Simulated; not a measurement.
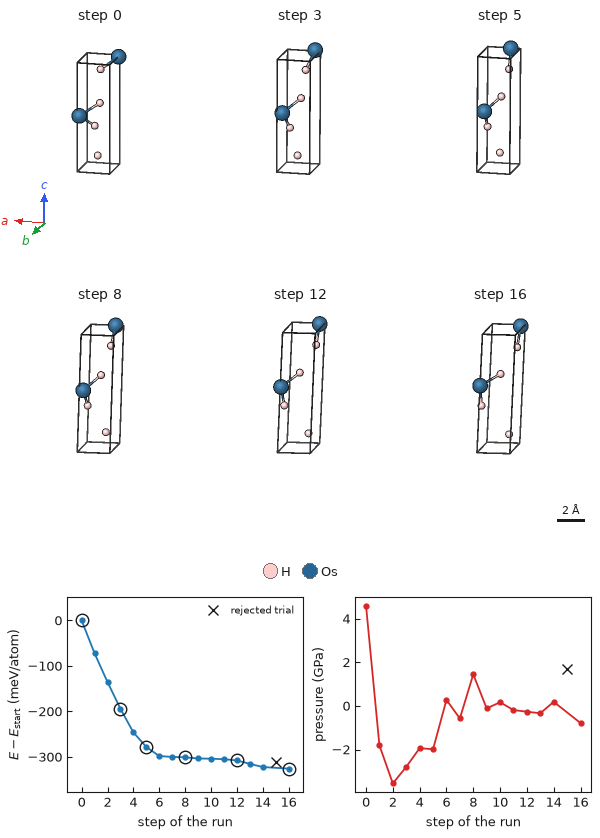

Frames of a relaxation of solid H2Os (a generated structure, set up in P1) (coarse preliminary run), marked on the history of the run. Style: ball-and-stick. Shown: the cell of the calculation, from a free direction.

These are results of DFT PBE, scalar-relativistic, plane waves, PAW, not measurements. (plane-wave cutoff 420 eV; k-point mesh 8 × 8 × 4; occupations gaussian; smearing width 0.2 eV; no spin polarisation; cell and atoms relaxed; force threshold 0.025 eV/Å; at most 60 steps)

> What happens along the run?

The run was cut off at its time limit before the relaxation converged, so the last structure is only a point on the way. The atom that moves furthest relative to the cell is an H atom (1.39 Å roughly along [1 1 0]). Largest moves by element: H 1.39 Å, Os 0.56 Å. The volume changes by +9.6 %, with a 2.587 → 2.620 Å (+1.3 %), b 2.578 → 2.584 Å (+0.3 %), c 8.675 → 9.427 Å (+8.7 %), α 90.2° → 91.9°, β 91.5° → 96.4°, γ 89.9° → 90.5°. Among the contacts that change: H–Os 2.078 → 3.207 Å, H–Os 2.147 → 3.187 Å, H–Os 2.189 → 3.166 Å, H–Os 2.211 → 3.181 Å. Among the angles between lasting bonds that change: Os–H–Os 127.4° → 146.1°, Os–H–Os 75.6° → 92.3°, Os–H–Os 91.7° → 86.6°. The space group stays P1 (No. 1). After 15 accepted moves (16 points after the start) the energy has fallen by 326 meV per atom. The largest force component goes from 1.6 to 0.32 eV/Å. The pressure goes from 4.60 to −0.79 GPa. The line search rejected the trial step at point 15 of the run, counted from 0. From step 0 to 3: H atoms move most (0.46 Å), volume +5.5 %, energy −194 meV per atom. From step 3 to 5: an Os atom moves most (0.39 Å), volume +1.2 %, energy −83.9 meV per atom. From step 5 to 8: an H atom moves most (0.42 Å), volume +0.3 %, energy −22.6 meV per atom. From step 8 to 12: an H atom moves most (0.55 Å), volume +2.3 %, energy −7.0 meV per atom. From step 12 to 16: an H atom moves most (0.41 Å), energy −18.0 meV per atom.

Cost: the PBE cell relaxation behind this (6 atoms in its input) was stopped at its time limit after 4.7 min of wall time on one thread of Arm Neoverse V2, with a peak memory of 0.45 GiB. Command: `dft run input.yaml --threads 1 --pin off --max-ram 2560MiB --backend cpu --events-out ev --progress --plain --runs-dir out`. The host was shared, and the program was a development build.
